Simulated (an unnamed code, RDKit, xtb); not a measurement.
# Isomers of C7H7ClF+, a sample narrowed down, part 2 of 2

Which of a sample of isomers of C7H7ClF+ (charge +1) is the most stable in the gas at 298.15 K, and what are its properties? The sample is small against all isomers, and the most stable one of this formula need not be in it.

xtb, the unnamed code and PySCF; isolated molecules.

### 9 Last filter: a higher level

Each finalist gets a single point at CCSD(T)/def2-SVP + MP2/def2-TZVPP - MP2/def2-SVP.

c993a, CCSD(T)/def2-SVP:

input.yaml

```yaml
crystal:
  periodic: [false, false, false]
  atoms:
    - {symbol: C, position_ang: [-2.403304, -0.217562, -2.406517]}
    - {symbol: C, position_ang: [-1.482957, -0.021680, -1.271443]}
    - {symbol: C, position_ang: [-0.165657, -0.622537, -1.296579]}
    - {symbol: C, position_ang: [0.704115, -0.454388, -0.255748]}
    - {symbol: C, position_ang: [0.333844, 0.342349, 0.926835]}
    - {symbol: C, position_ang: [-1.011416, 0.924651, 0.894058]}
    - {symbol: C, position_ang: [-1.879018, 0.749673, -0.157918]}
    - {symbol: Cl, position_ang: [0.290388, -1.557390, -2.666058]}
    - {symbol: F, position_ang: [-1.362286, 1.632834, 1.927041]}
    - {symbol: H, position_ang: [-2.563474, -1.298856, -2.573766]}
    - {symbol: H, position_ang: [-3.365093, 0.288078, -2.264556]}
    - {symbol: H, position_ang: [-1.923869, 0.132424, -3.339485]}
    - {symbol: H, position_ang: [1.696934, -0.913030, -0.285731]}
    - {symbol: H, position_ang: [0.445831, -0.263180, 1.853925]}
    - {symbol: H, position_ang: [1.077109, 1.153014, 1.097414]}
    - {symbol: H, position_ang: [-2.869799, 1.209881, -0.123470]}
basis:
  gaussian:
    orbitals: def2-SVP
total_charge: 1
correlation:
  method: ccsd_t
  frozen_orbitals: {Cl: 5, F: 1, H: 0, C: 1}
```

On the command line:

```console
$ dft run input.yaml --threads 4 --pin off --max-ram 7830MiB --events-out events.jsonl --progress --plain --runs-dir runs
```

Standard output (excerpt; [...] marks lines left out):

```text
Warning: RAYON_NUM_THREADS=4 ignored (pool sized by the plan → 4); use --threads N
Functional definition: HF
  name "HF"
[...]
1676 factors; integrals over basis functions are off by at most 1.4e-3 eV
[...]
mean field -22514.32062510 eV, -827.3860222179 hartree, gradient 1.7e-6 eV, S^2 0.000000; 0 other end points of the search recorded, 0 dependent functions left out; unrestricted orbitals would lower it
13 core orbitals not correlated: weight in the atoms' cores, before any rotation towards them, 1.000 or more for the frozen orbitals, at most 0.000 for the correlated occupied ones
reference -22514.32062510 eV, -827.3860222179 hartree; 24, 24 occupied and 128, 128 virtual orbitals, 1676 factors
second order -33.26738642 eV of doubles, -0.00000000 eV of singles
cycle   1  -33.85350321 eV  change   -5.9e-1 eV  update   1.5e-1
[...]
cycle  11  -34.95742492 eV  change    4.9e-5 eV  update   3.4e-5
perturbative correction -1.34381268 eV, -0.0493842051 hartree
Total energy: -22550.62186270 eV, -828.7200680937 hartree
```

Wall time 65 s (4 threads of Arm Neoverse V1, shared host); peak memory 1.9 GiB.

### 10 c993a at MP2/def2-TZVPP

input.yaml, as its differences from that of step 9:

```diff
@@ -21,6 +21,6 @@
   gaussian:
-    orbitals: def2-SVP
+    orbitals: def2-TZVPP
+correlation:
+  method: mp2
+  frozen_orbitals: {Cl: 5, F: 1, H: 0, C: 1}
 total_charge: 1
-correlation:
-  method: ccsd_t
-  frozen_orbitals: {Cl: 5, F: 1, H: 0, C: 1}
```

On the command line:

```console
$ dft run input.yaml --threads 4 --pin off --max-ram 7830MiB --events-out events.jsonl --progress --plain --runs-dir runs
```

Standard output:

```text
Warning: RAYON_NUM_THREADS=4 ignored (pool sized by the plan → 4); use --threads N
[... 2 set-up lines as earlier in the session ...]
  exchange = exact_x
  correlation = 0
2359 factors; integrals over basis functions are off by at most 1.2e-3 eV
mean field evaluation 1: about -22523.6628 eV, gradient 4.7e1 eV
mean field evaluation 2: about -22524.1599 eV, gradient 4.7e1 eV
mean field evaluation 4: about -22529.9734 eV, gradient 5.8e0 eV
mean field evaluation 8: about -22530.1104 eV, gradient 7.0e-1 eV
mean field evaluation 16: about -22530.1148 eV, gradient 1.8e-6 eV
mean field -22530.11483491 eV, -827.9664487226 hartree, gradient 1.8e-6 eV, S^2 0.000000; 1 other end points of the search recorded, 0 dependent functions left out; unrestricted orbitals would lower it
13 core orbitals not correlated: weight in the atoms' cores, before any rotation towards them, 1.000 or more for the frozen orbitals, at most 0.000 for the correlated occupied ones
reference -22530.11483491 eV, -827.9664487226 hartree; 24, 24 occupied and 351, 351 virtual orbitals, 2359 factors
second order -41.55399857 eV of doubles, -0.00000000 eV of singles
Total energy: -22571.66883348 eV, -829.4935300039 hartree
```

Wall time 18 s (4 threads of Arm Neoverse V1, shared host); peak memory 1.7 GiB.

### 11 c357b at CCSD(T)/def2-SVP

input.yaml

```yaml
basis:
  gaussian: {orbitals: def2-SVP}
crystal:
  periodic: [false, false, false]
  atoms:
    - {symbol: C, position_ang: [-1.839273, -0.577046, -1.162682]}
    - {symbol: C, position_ang: [-0.945682, -1.059171, -2.146644]}
    - {symbol: C, position_ang: [0.359420, -0.654464, -2.084501]}
    - {symbol: C, position_ang: [0.812375, 0.253816, -1.024766]}
    - {symbol: C, position_ang: [-0.182308, 0.705350, -0.045087]}
    - {symbol: C, position_ang: [-1.495076, 0.303515, -0.100388]}
    - {symbol: C, position_ang: [-2.575317, 0.719433, 0.863314]}
    - {symbol: Cl, position_ang: [-1.989432, 1.820672, 2.123528]}
    - {symbol: F, position_ang: [-3.079410, -0.969129, -1.231427]}
    - {symbol: H, position_ang: [-1.326977, -1.734183, -2.917461]}
    - {symbol: H, position_ang: [1.085936, -1.003156, -2.825840]}
    - {symbol: H, position_ang: [1.318247, 1.137804, -1.479535]}
    - {symbol: H, position_ang: [1.684097, -0.195535, -0.493359]}
    - {symbol: H, position_ang: [0.128985, 1.384239, 0.756485]}
    - {symbol: H, position_ang: [-3.392150, 1.220285, 0.319312]}
    - {symbol: H, position_ang: [-3.004464, -0.169221, 1.353447]}
total_charge: 1
correlation: {method: ccsd_t, frozen_orbitals: {Cl: 5, F: 1, H: 0, C: 1}}
```

On the command line:

```console
$ dft run input.yaml --threads 4 --pin off --max-ram 7830MiB --events-out events.jsonl --progress --plain --runs-dir runs
```

Standard output (excerpt; [...] marks lines left out):

```text
Warning: RAYON_NUM_THREADS=4 ignored (pool sized by the plan → 4); use --threads N
[... 2 set-up lines as earlier in the session ...]
[...]
1674 factors; integrals over basis functions are off by at most 1.2e-3 eV
[...]
mean field -22514.26004938 eV, -827.3837961012 hartree, gradient 2.9e-6 eV, S^2 0.000000; 0 other end points of the search recorded, 0 dependent functions left out
13 core orbitals not correlated: weight in the atoms' cores, before any rotation towards them, 1.000 or more for the frozen orbitals, at most 0.000 for the correlated occupied ones
reference -22514.26004938 eV, -827.3837961012 hartree; 24, 24 occupied and 128, 128 virtual orbitals, 1674 factors
second order -33.14212627 eV of doubles, -0.00000000 eV of singles
cycle   1  -33.77461667 eV  change   -6.3e-1 eV  update   1.4e-1
[...]
cycle   9  -34.86450157 eV  change   -2.0e-5 eV  update   5.9e-5
perturbative correction -1.32584569 eV, -0.0487239305 hartree
Total energy: -22550.45039665 eV, -828.7137668325 hartree
```

It took 62 s on 4 threads of Arm Neoverse V1, shared host; peak memory 1.9 GiB.

For c993a, c357b, c901c the log finds that unrestricted Hartree-Fock orbitals lie lower, a sign to watch the closed-shell reference there.

### 12 Free energies and the winner

Energies in kcal/mol from c993a; G adds the thermal terms to the CCSD(T)/def2-SVP + MP2/def2-TZVPP - MP2/def2-SVP energy. The columns left of the relaxed level are at the tight-binding geometries.

| label | SMILES | spin | GFN2-xTB | HF/STO-3G | r2SCAN-D4/def2-SVP | r2SCAN-D4/def2-SVP, relaxed | HF/def2-SVP | MP2/def2-SVP | CCSD(T)/def2-SVP + MP2/def2-TZVPP - MP2/def2-SVP | G | share at equilibrium | T1 |
| --- | --- | --- | --- | --- | --- | --- | --- | --- | --- | --- | --- | --- |
| c993a | CC1=C(Cl)[CH+]CC(F)=C1 | singlet | 0.0 | 0.0 | 0.0 | 0.0 | 0.0 | 0.0 | 0.0 | 0.0 | 99.2 % | 0.015 |
| c357b | FC1=C[CH+]CC=C1CCl | singlet | 11.5 | 1.6 | 4.0 | 5.5 | 1.4 | 4.3 | 3.3 | 2.9 | 0.8 % | 0.015 |
| c901c | F[C@H](Cl)C1=CC=C[CH+]C1 | singlet | 13.5 | 13.6 | 9.4 | 10.7 | 5.6 | 8.8 | 8.0 | 8.0 | < 0.1 % | 0.015 |

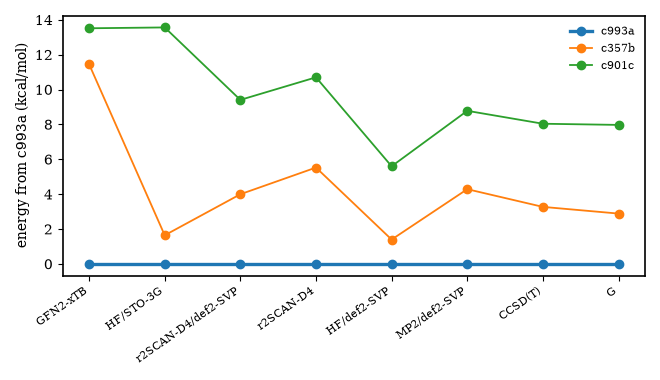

The finalists at each level, measured from c993a.

Lowest found: c993a, `CC1=C(Cl)[CH+]CC(F)=C1`, a singlet. Bond lengths: C1–C2 1.474 Å, C2–C3 1.448 Å, C3–C4 1.367 Å, C4–C5 1.473 Å, C5–C6 1.466 Å, C2–C7 1.411 Å, C6–C7 1.375 Å, C3–Cl8 1.720 Å, C6–F9 1.301 Å, C1–H10 1.106 Å, C1–H11 1.096 Å, C1–H12 1.106 Å, C4–H13 1.094 Å, C5–H14 1.113 Å, C5–H15 1.113 Å, C7–H16 1.093 Å. Some angles: C1–C2–C3 120.0°, C1–C2–C7 120.3°, C3–C2–C7 119.7°, C2–C3–C4 121.0°, C2–C3–Cl8 118.7°, C4–C3–Cl8 120.3°, C3–C4–C5 121.2°, C4–C5–C6 115.3°, C5–C6–C7 123.1°, C5–C6–F9 116.5°.

```xyz
16

C    -2.4033   -0.2176   -2.4065
C    -1.4830   -0.0217   -1.2714
C    -0.1657   -0.6225   -1.2966
C     0.7041   -0.4544   -0.2557
C     0.3338    0.3423    0.9268
C    -1.0114    0.9247    0.8941
C    -1.8790    0.7497   -0.1579
Cl    0.2904   -1.5574   -2.6661
F    -1.3623    1.6328    1.9270
H    -2.5635   -1.2989   -2.5738
H    -3.3651    0.2881   -2.2646
H    -1.9239    0.1324   -3.3395
H     1.6969   -0.9130   -0.2857
H     0.4458   -0.2632    1.8539
H     1.0771    1.1530    1.0974
H    -2.8698    1.2099   -0.1235
```

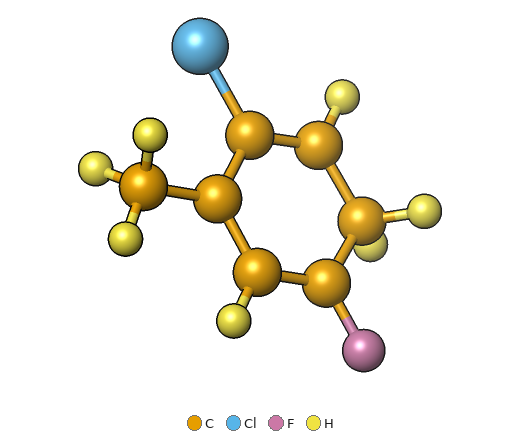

The lowest structure found, seen from a chosen angle (carbon amber, chlorine blue, fluorine pink, hydrogen yellow).

### 13 What came out

This closing draws on all 2 parts.

| quantity | value |
| --- | --- |
| lowest structure found | CC1=C(Cl)[CH+]CC(F)=C1, singlet |
| next finalist | FC1=C[CH+]CC=C1CCl, singlet, 2.9 kcal/mol higher in G |
| share at equilibrium, among the finalists | 99.2 % |
| funnel | 25 starts, 22 minima at GFN2-xTB, 14 screening runs, 6 relaxed, 3 ranked |

**Reading.** The lowest structure found is `CC1=C(Cl)[CH+]CC(F)=C1`. The margin, 2.9 kcal/mol, is modest. GFN2-xTB, HF/STO-3G, r2SCAN-D4/def2-SVP, r2SCAN-D4/def2-SVP, relaxed, HF/def2-SVP and MP2/def2-SVP already put its bonding pattern lowest among the structures in one piece. One minimum inside the window was never screened. The search is not exhaustive (a finite list of starts, one conformer a finalist), so a lower isomer can't be ruled out. Only 11 drawn patterns were tried, so whole families of isomers are missing, and the result ranks this sample alone.
